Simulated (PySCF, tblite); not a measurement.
# C3H7NO: protonation, NMR shifts, electronic excitations

What do calculations give for the protonation, NMR shifts, electronic excitations of C3H7NO (`CN(C)C=O`)?

Programs: tblite 0.8.0 and PySCF 2.14.0, with routines of our own; each step states its level. All values are computed. Atoms count from 0.

## (1) The starting structure

12 atoms, charge 0, multiplicity 1; geometry from: start built from the parent or by distance geometry.

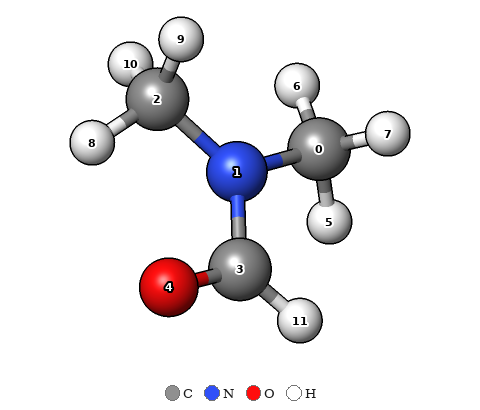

The starting geometry (carbon grey, nitrogen blue, oxygen red, hydrogen white).

## (2) Geometry optimisation with GFN2-xTB

Job settings and geometry (Å):

```
{"job": {"kind": "relax", "xc": "GFN2-xTB", "basis": "xTB"}, "charge": 0, "multiplicity": 1}
C      1.402500     0.131600     0.258200
N     -0.044700     0.071100    -0.062500
C     -0.833400    -1.058900     0.323000
C     -0.613300     1.191400    -0.754000
O     -1.839000     1.125000    -0.991800
H      1.570200     1.178500     0.590500
H      1.659700    -0.595000     1.034200
H      1.927600    -0.035800    -0.684600
H     -1.901300    -0.722800     0.318300
H     -0.746500    -1.908100    -0.403500
H     -0.594700    -1.385200     1.318700
H      0.015400     2.006800    -0.998500
```

Launch:

```bash
$ OMP_NUM_THREADS=1 python redox_run.py task.json out
```

One launch serves the whole session: the jobs run in the order shown.

The program printed:

```text
step      E/eV     max force
  0    -461.62268    5.502
  1    -461.89090    3.553
  2    -461.96821    1.667
  3    -462.01424    0.636
  4    -462.04306    0.375
  5    -462.05907    0.448
  6    -462.06643    0.276
  7    -462.07174    0.183
  8    -462.07385    0.113
  9    -462.07481    0.078
 10    -462.07590    0.085
 11    -462.07751    0.149
 12    -462.07922    0.135
 13    -462.08058    0.107
 14    -462.08168    0.113
 15    -462.08301    0.152
 16    -462.08473    0.190
 17    -462.08613    0.132
 18    -462.08690    0.070
 19    -462.08739    0.072
 20    -462.08791    0.105
 21    -462.08862    0.133
 22    -462.08948    0.120
 23    -462.09052    0.094
 24    -462.09199    0.108
 25    -462.09431    0.149
 26    -462.09736    0.205
 27    -462.10075    0.183
 28    -462.10442    0.140
 29    -462.10723    0.130
 30    -462.10926    0.133
 31    -462.11119    0.118
 32    -462.11290    0.178
 33    -462.11510    0.126
 34    -462.11745    0.089
 35    -462.11837    0.063
 36    -462.11932    0.074
 37    -462.12051    0.105
 38    -462.12229    0.131
 39    -462.12459    0.154
 40    -462.12724    0.152
 41    -462.12956    0.114
 42    -462.12744    0.211
 43    -462.13157    0.105
 44    -462.13224    0.074
 45    -462.13277    0.055
 46    -462.13330    0.037
 47    -462.13362    0.046
 48    -462.13399    0.030
 49    -462.13417    0.038
 50    -462.13434    0.039
 51    -462.13458    0.040
 52    -462.13494    0.050
 53    -462.13531    0.055
 54    -462.13564    0.048
 55    -462.13594    0.044
 56    -462.13634    0.049
 57    -462.13684    0.049
 58    -462.13728    0.055
 59    -462.13757    0.056
 60    -462.13786    0.050
 61    -462.13828    0.062
 62    -462.13879    0.066
 63    -462.13929    0.054
 64    -462.13971    0.057
 65    -462.14010    0.063
 66    -462.14044    0.074
 67    -462.14098    0.053
 68    -462.14159    0.052
 69    -462.14201    0.042
 70    -462.14225    0.045
 71    -462.14252    0.034
 72    -462.14270    0.033
 73    -462.14286    0.037
 74    -462.14305    0.037
 75    -462.14327    0.034
 76    -462.14338    0.024
 77    -462.14346    0.022
 78    -462.14352    0.020
 79    -462.14357    0.014
 80    -462.14359    0.009
```

Relaxation path: (not every step is listed)

```csv
step,energy from step 0 (eV),largest force (eV/Å)
0,0.0000,5.5019
1,-0.2682,3.5527
2,-0.3455,1.6668
3,-0.3916,0.6364
4,-0.4204,0.3746
5,-0.4364,0.4481
6,-0.4438,0.2765
7,-0.4491,0.1826
8,-0.4512,0.1131
14,-0.4590,0.1129
20,-0.4652,0.1051
26,-0.4747,0.2053
32,-0.4902,0.1777
38,-0.4996,0.1310
44,-0.5096,0.0737
50,-0.5117,0.0390
56,-0.5137,0.0488
62,-0.5161,0.0662
68,-0.5189,0.0519
74,-0.5204,0.0371
75,-0.5206,0.0343
76,-0.5207,0.0238
77,-0.5208,0.0224
78,-0.5208,0.0202
79,-0.5209,0.0139
80,-0.5209,0.0090
```

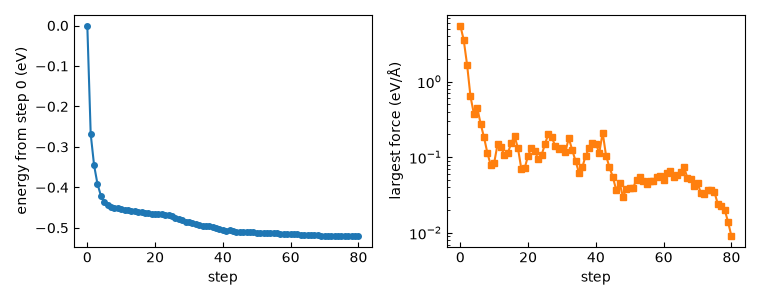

Energy and largest force along the relaxation.

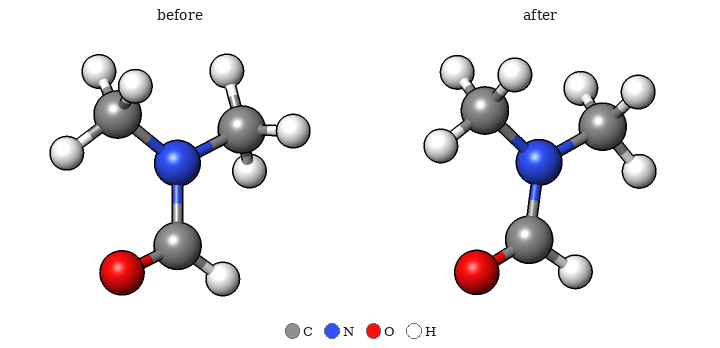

The geometry before (left) and after (right).

Close pairs (by a distance rule), those that changed most:

| bond | before (Å) | after (Å) | change (Å) |
| --- | --- | --- | --- |
| N1–C3 | 1.434 | 1.343 | -0.091 |
| C3–H11 | 1.058 | 1.107 | +0.048 |
| C0–N1 | 1.484 | 1.437 | -0.046 |
| C3–O4 | 1.250 | 1.208 | -0.043 |
| C2–H8 | 1.120 | 1.088 | -0.031 |
| C2–H9 | 1.121 | 1.093 | -0.028 |
| C0–H5 | 1.111 | 1.088 | -0.023 |
| C2–H10 | 1.075 | 1.093 | +0.018 |

The next job starts from the end point, and lists it.

## (3) Harmonic vibrations with GFN2-xTB

Job settings and geometry (Å):

```
{"job": {"kind": "ir", "xc": "GFN2-xTB", "basis": "xTB"}, "charge": 0, "multiplicity": 1}
C      1.341016     0.124018     0.197754
N     -0.072590     0.145330    -0.062179
C     -0.797565    -1.072948     0.208527
C     -0.715033     1.223100    -0.540531
O     -1.898190     1.288807    -0.774186
H      1.775403     1.094256    -0.036277
H      1.531440    -0.103776     1.250489
H      1.829286    -0.639534    -0.414732
H     -1.842822    -0.901940    -0.042455
H     -0.405454    -1.892929    -0.397898
H     -0.714795    -1.340764     1.264494
H     -0.028298     2.075008    -0.705060
```

The program printed:

```text
mode    cm-1     km/mol
  1     132.0      0.03
  2     163.1      0.17
  3     222.1      0.27
  4     296.2     12.28
  5     315.5     25.96
  6     383.6      1.59
  7     648.1      7.11
  8     881.4      8.96
  9     917.6      8.15
 10    1049.0      0.88
 11    1089.8     78.03
 12    1094.3      0.02
 13    1129.8      1.28
 14    1256.9     27.47
 15    1383.2      5.69
 16    1393.4      6.30
 17    1404.6     23.20
 18    1433.3     22.36
 19    1459.2      1.60
 20    1467.7     19.70
 21    1479.3      6.65
 22    1498.2     16.98
 23    1761.1    685.54
 24    2765.1    154.92
 25    2945.0     31.54
 26    2960.4     30.99
 27    2967.7     29.25
 28    2979.2     49.59
 29    3029.0     20.60
 30    3037.5      5.47
ZPE 260.447  H(298)-E 279.260  G(298)-E 183.967 kJ/mol  S 319.61 J/(mol K)
```

Which atoms move in the most intense modes:

```csv
cm⁻¹,km/mol,atoms
1090,78.0,"H8 21 %, H5 16 %, C3 14 %, C2 12 %"
1257,27.5,"N1 57 %, C0 12 %, C2 12 %"
1761,685.5,"C3 63 %, O4 32 %"
2765,154.9,H11 94 %
2945,31.5,"H7 48 %, H6 43 %"
2960,31.0,"H9 49 %, H10 42 %"
2968,29.2,"H6 48 %, H7 43 %"
2979,49.6,"H10 48 %, H9 43 %"
```

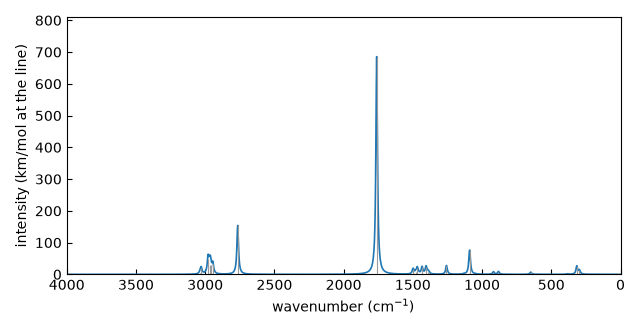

The infrared spectrum from these modes, unscaled. Lines are broadened to a width of 14 cm⁻¹ (Lorentzian).

## (4) Geometry optimisation at PBE0-D3(BJ)/def2-SVP

The job, as its differences from that of step 3:

```diff
@@ -1,2 +1,2 @@
-{"job": {"kind": "ir", "xc": "GFN2-xTB", "basis": "xTB"}, "charge": 0, "multiplicity": 1}
+{"job": {"xc": "PBE0", "basis": "def2-SVP", "d3": "d3bj", "grid": 1, "kind": "geom"}, "charge": 0, "multiplicity": 1}
 C      1.341016     0.124018     0.197754
```

The program printed:

```text
step   0  E = -248.05066616  max force = 0.015160
step   1  E = -248.05160616  max force = 0.002182
step   2  E = -248.05162098  max force = 0.000235
optimisation converged
```

Wall time 6.7 s (1 thread of AMD EPYC 9R45, shared host).

Relaxation path:

```csv
step,energy from step 0 (eV),largest force component (eV/Å)
0,0.0000,0.7796
1,-0.0256,0.1122
2,-0.0260,0.0121
```

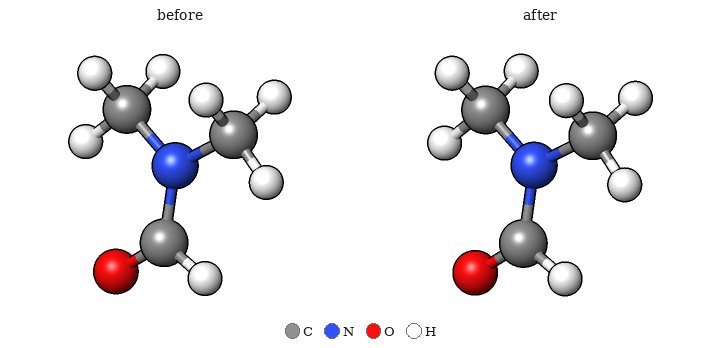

Before and after, at one scale.

Distances of close pairs at the start and the end, largest changes first:

```csv
bond,before (Å),after (Å),change (Å)
N1–C3,1.343,1.361,+0.018
C0–H5,1.088,1.100,+0.011
C3–H11,1.107,1.118,+0.011
C2–H10,1.093,1.104,+0.011
C2–H9,1.093,1.104,+0.011
C0–H7,1.094,1.104,+0.010
C0–H6,1.094,1.104,+0.010
C2–H8,1.088,1.098,+0.009
```

The next job starts from the end point, and lists it.

| at the end point | value |
| --- | --- |
| point group (found at 0.08 Å tolerance) | Cs |
| rotational constants (GHz, main isotopes) | 9.006, 4.224, 2.985 |
| dipole moment (D) | 3.80 |

## (5) Harmonic vibrations (C₃H₇NO): PBE0-D3(BJ)/def2-SVP

Job settings and geometry (Å):

```
{"job": {"xc": "PBE0", "basis": "def2-SVP", "d3": "d3bj", "grid": 2, "kind": "hessian"}, "charge": 0, "multiplicity": 1}
C      1.343355     0.128060     0.192648
N     -0.070336     0.127153    -0.056131
C     -0.809815    -1.078438     0.210672
C     -0.714736     1.223959    -0.539335
O     -1.898056     1.298780    -0.776678
H      1.762603     1.113531    -0.057450
H      1.566950    -0.081523     1.253471
H      1.862067    -0.631556    -0.418463
H     -1.861843    -0.891589    -0.040446
H     -0.433509    -1.917889    -0.398944
H     -0.734238    -1.363352     1.274103
H     -0.010611     2.077160    -0.698535
```

The program printed:

```text
coarse grid: 9752 points
cycle   1  E = -247.8801242053  dE =  6.284e-01  |g| = 7.967e-01  |ddm| = 3.396e+00
cycle   2  E = -247.2944616698  dE =  5.857e-01  |g| = 1.855e+00  |ddm| = 2.841e+00
cycle   3  E = -248.0107431159  dE = -7.163e-01  |g| = 1.159e-01  |ddm| = 2.212e+00
cycle   4  E = -248.0126852879  dE = -1.942e-03  |g| = 8.251e-02  |ddm| = 1.844e-01
cycle   5  E = -248.0142059738  dE = -1.521e-03  |g| = 1.722e-02  |ddm| = 7.424e-02
cycle   6  E = -248.0142682443  dE = -6.227e-05  |g| = 4.891e-03  |ddm| = 1.608e-02
cycle   7  E = -248.0142730982  dE = -4.854e-06  |g| = 1.026e-03  |ddm| = 4.377e-03
final grid: 93432 points
cycle   8  E = -248.0515830242  dE = -4.820e-06  |g| = 1.128e-02  |ddm| = 2.081e-02
cycle   9  E = -248.0515043799  dE =  7.864e-05  |g| = 2.263e-02  |ddm| = 2.819e-02
cycle  10  E = -248.0516096222  dE = -1.052e-04  |g| = 1.969e-03  |ddm| = 2.000e-02
cycle  11  E = -248.0516104980  dE = -8.758e-07  |g| = 1.174e-04  |ddm| = 1.644e-03
cycle  12  E = -248.0516105011  dE = -3.025e-09  |g| = 5.735e-05  |ddm| = 1.930e-04
cycle  13  E = -248.0516105018  dE = -7.788e-10  |g| = 1.183e-05  |ddm| = 6.909e-05
cycle  14  E = -248.0516105019  dE = -3.115e-11  |g| = 2.992e-06  |ddm| = 1.432e-05
converged SCF energy = -248.0516105019

mode    cm-1
  1     143.3
  2     185.9
  3     244.3
  4     326.8
  5     352.0
  6     395.3
  7     679.3
  8     908.4
  9    1029.2
 10    1077.8
 11    1104.6
 12    1117.7
 13    1170.7
 14    1328.1
 15    1408.3
 16    1416.6
 17    1444.4
 18    1446.6
 19    1448.8
 20    1472.6
 21    1479.6
 22    1536.4
 23    1859.1
 24    2960.4
 25    3026.0
 26    3035.1
 27    3098.4
 28    3110.6
 29    3157.2
 30    3188.8
ZPE 270.070  H(298)-E 288.262  G(298)-E 194.255 kJ/mol  S 315.30 J/(mol K)
```

It took 84 s on 1 thread of AMD EPYC 9R45, shared host; peak memory 1.5 GiB.

Zero-point energy 270.07 kJ/mol (xTB gave 260.45).

## (6) Single point (C₃H₇NO): wB97X-D3(BJ)/def2-TZVP

Geometry: PBE0-D3(BJ)/def2-SVP.

The job, as its differences from that of step 5:

```diff
@@ -1,2 +1,2 @@
-{"job": {"xc": "PBE0", "basis": "def2-SVP", "d3": "d3bj", "grid": 2, "kind": "hessian"}, "charge": 0, "multiplicity": 1}
+{"job": {"kind": "sp", "xc": "wB97X", "basis": "def2-TZVP", "d3": "d3bj", "grid": 2}, "charge": 0, "multiplicity": 1}
 C      1.343355     0.128060     0.192648
```

The program printed:

```text
coarse grid: 9752 points
cycle   1  E = -248.5631816562  dE =  8.324e-01  |g| = 8.507e-01  |ddm| = 2.388e+00
cycle   2  E = -248.4026043896  dE =  1.606e-01  |g| = 1.320e+00  |ddm| = 1.476e+00
cycle   3  E = -248.7114567238  dE = -3.089e-01  |g| = 5.497e-02  |ddm| = 9.451e-01
cycle   4  E = -248.7120085590  dE = -5.518e-04  |g| = 4.334e-02  |ddm| = 6.708e-02
cycle   5  E = -248.7123687418  dE = -3.602e-04  |g| = 7.142e-03  |ddm| = 2.703e-02
cycle   6  E = -248.7123954415  dE = -2.670e-05  |g| = 2.812e-03  |ddm| = 1.420e-02
cycle   7  E = -248.7124000813  dE = -4.640e-06  |g| = 1.053e-03  |ddm| = 7.012e-03
final grid: 93432 points
cycle   8  E = -248.7014582106  dE = -3.884e-05  |g| = 4.510e-03  |ddm| = 2.962e-02
cycle   9  E = -248.7014565823  dE =  1.628e-06  |g| = 5.659e-03  |ddm| = 5.034e-03
cycle  10  E = -248.7014618551  dE = -5.273e-06  |g| = 4.600e-04  |ddm| = 3.198e-03
cycle  11  E = -248.7014619081  dE = -5.304e-08  |g| = 2.543e-04  |ddm| = 4.683e-04
cycle  12  E = -248.7014619236  dE = -1.542e-08  |g| = 5.654e-05  |ddm| = 2.185e-04
cycle  13  E = -248.7014619253  dE = -1.724e-09  |g| = 3.435e-05  |ddm| = 1.245e-04
converged SCF energy = -248.7014619253
```

Wall time 5.6 s (1 thread of AMD EPYC 9R45, shared host); peak memory 0.69 GiB.

## (7) Optimising the geometry with GFN2-xTB

This step treats C₃H₈NO+, `C[N+](C)=CO`.

Job settings and geometry (Å):

```
{"job": {"kind": "relax", "xc": "GFN2-xTB", "basis": "xTB"}, "charge": 1, "multiplicity": 1}
C      1.359600     0.121900     0.187400
N     -0.081100     0.135800    -0.079100
C     -0.792400    -1.086100     0.213900
C     -0.717200     1.238600    -0.559900
O     -1.901300     1.294900    -0.765300
H      1.751600     1.111800    -0.066200
H      1.567400    -0.075700     1.242500
H      1.873500    -0.622500    -0.413400
H     -1.852800    -0.898400    -0.041700
H     -0.442900    -1.920600    -0.393600
H     -0.741200    -1.367300     1.267200
H     -0.019100     2.070400    -0.698700
H     -2.834700     1.498700    -1.050900
```

The program printed:

```text
step      E/eV     max force
  0    -463.17910    5.931
  1    -463.19366    6.711
  2    -463.48857    1.649
  3    -463.57074    1.692
  4    -463.79700    5.262
  5    -463.93976    3.383
  6    -464.14879    1.111
  7    -464.18209    1.629
  8    -464.22842    1.378
  9    -464.27326    0.922
 10    -464.31563    0.448
 11    -464.32743    0.392
 12    -464.33747    0.283
 13    -464.34693    0.309
 14    -464.35339    0.214
 15    -464.35824    0.211
 16    -464.36252    0.200
 17    -464.36664    0.204
 18    -464.37020    0.175
 19    -464.37288    0.153
 20    -464.37493    0.115
 21    -464.37657    0.111
 22    -464.37763    0.079
 23    -464.37807    0.049
 24    -464.37824    0.029
 25    -464.37834    0.031
 26    -464.37842    0.024
 27    -464.37848    0.023
 28    -464.37853    0.022
 29    -464.37859    0.021
 30    -464.37865    0.015
 31    -464.37868    0.013
 32    -464.37869    0.009
```

Relaxation path:

```
step  energy from step 0 (eV)  largest force (eV/Å)
   0                   0.0000                5.9314
   1                  -0.0146                6.7110
   2                  -0.3095                1.6494
   3                  -0.3916                1.6921
   4                  -0.6179                5.2618
   5                  -0.7607                3.3835
   6                  -0.9697                1.1107
   7                  -1.0030                1.6289
   8                  -1.0493                1.3777
   9                  -1.0942                0.9219
  10                  -1.1365                0.4483
  11                  -1.1483                0.3917
  12                  -1.1584                0.2829
  13                  -1.1678                0.3091
  14                  -1.1743                0.2139
  15                  -1.1791                0.2110
  16                  -1.1834                0.1999
  17                  -1.1875                0.2036
  18                  -1.1911                0.1753
  19                  -1.1938                0.1533
  20                  -1.1958                0.1150
  21                  -1.1975                0.1114
  22                  -1.1985                0.0786
  23                  -1.1990                0.0488
  24                  -1.1991                0.0292
  25                  -1.1992                0.0305
  26                  -1.1993                0.0240
  27                  -1.1994                0.0226
  28                  -1.1994                0.0221
  29                  -1.1995                0.0207
  30                  -1.1995                0.0149
  31                  -1.1996                0.0128
  32                  -1.1996                0.0095
```

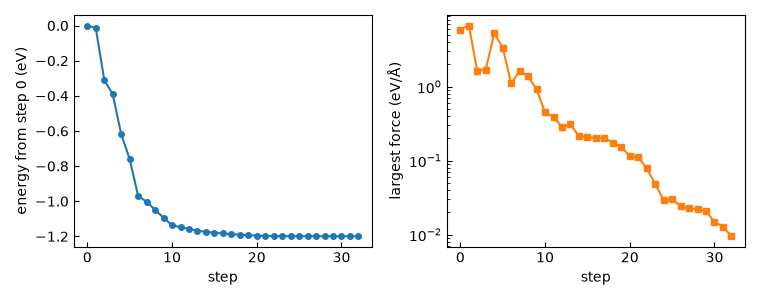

Energy and force, step by step.

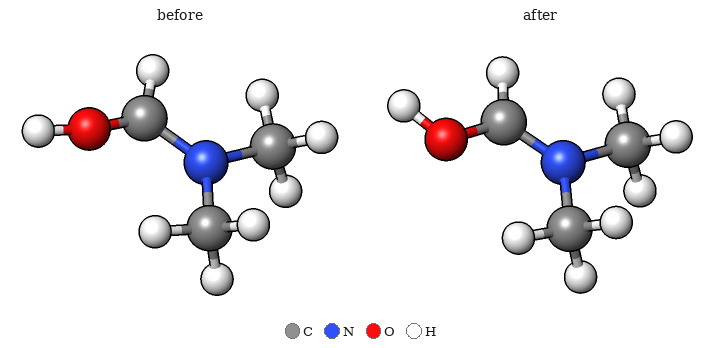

The geometry before (left) and after (right).

Distances of close pairs at the start and the end, largest changes first:

```
  bond  before (Å)  after (Å)  change (Å)
 C3–O4       1.203      1.300      +0.097
 N1–C3       1.361      1.287      -0.074
O4–H12       0.997      0.970      -0.027
 C0–N1       1.465      1.441      -0.024
 C2–H8       1.107      1.087      -0.020
 C0–H5       1.094      1.087      -0.007
C3–H11       1.095      1.088      -0.007
 C0–H7       1.086      1.091      +0.005
```

The end geometry stands in the next job.

## (8) Vibrational analysis with GFN2-xTB

Job settings and geometry (Å):

```
{"job": {"kind": "ir", "xc": "GFN2-xTB", "basis": "xTB"}, "charge": 1, "multiplicity": 1}
C      1.301751     0.157392     0.167719
N     -0.118647     0.128737    -0.075947
C     -0.779184    -1.119176     0.228292
C     -0.758197     1.146899    -0.534095
O     -2.040293     1.096628    -0.746203
H      1.728287     1.126500    -0.079535
H      1.498983    -0.060974     1.218155
H      1.792929    -0.610796    -0.431161
H     -1.842325    -1.052664     0.011563
H     -0.338268    -1.920325    -0.365023
H     -0.638907    -1.359094     1.282397
H     -0.199361     2.057401    -0.741399
H     -2.437230     1.911139    -1.092796
```

The program printed:

```text
mode    cm-1     km/mol
  1      56.0      0.02
  2     144.3      0.31
  3     271.6      7.29
  4     298.2      2.20
  5     400.4      0.12
  6     411.7     75.03
  7     536.8    139.71
  8     606.9     11.21
  9     870.2     19.95
 10     895.2      0.37
 11    1028.9      4.46
 12    1060.4      0.33
 13    1083.0     61.75
 14    1118.1      0.83
 15    1147.8     69.26
 16    1243.3     32.77
 17    1302.9    275.05
 18    1344.5     96.35
 19    1399.2     30.79
 20    1412.8      3.37
 21    1421.3      0.41
 22    1427.9      6.63
 23    1435.9     60.77
 24    1450.5     14.25
 25    1705.0    250.42
 26    3007.9      8.62
 27    3011.0      0.93
 28    3020.6      0.76
 29    3026.1      0.08
 30    3033.8      0.41
 31    3062.0      1.00
 32    3073.3      0.47
 33    3429.9    262.44
ZPE 291.514  H(298)-E 310.992  G(298)-E 214.533 kJ/mol  S 323.52 J/(mol K)
```

Hardware: 1 thread of AMD EPYC 9R45, shared host.

The strongest bands and the atoms that carry them (share of the mass-weighted mode):

| cm⁻¹ | km/mol | atoms |
| --- | --- | --- |
| 412 | 75.0 | N1 44 %, C3 12 %, H11 11 % |
| 537 | 139.7 | H12 84 % |
| 1083 | 61.8 | H12 31 %, H8 16 %, H5 14 % |
| 1148 | 69.3 | H12 36 %, H11 14 %, N1 13 %, H5 10 % |
| 1303 | 275.1 | O4 34 %, H11 31 %, C3 24 % |
| 1344 | 96.3 | H11 43 %, N1 23 %, C3 18 % |
| 1705 | 250.4 | C3 50 %, N1 43 % |
| 3430 | 262.4 | H12 94 % |

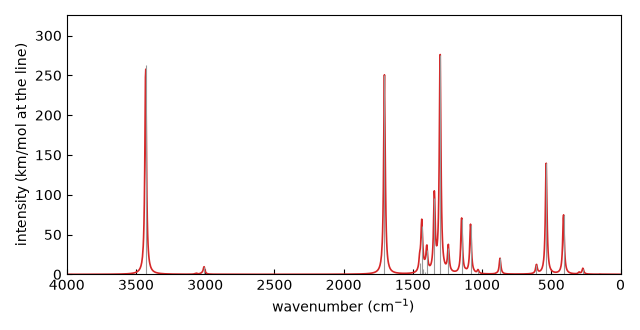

The infrared spectrum from these modes, unscaled. Lines are broadened to a width of 14 cm⁻¹ (Lorentzian).

[end of part 1 of 4]
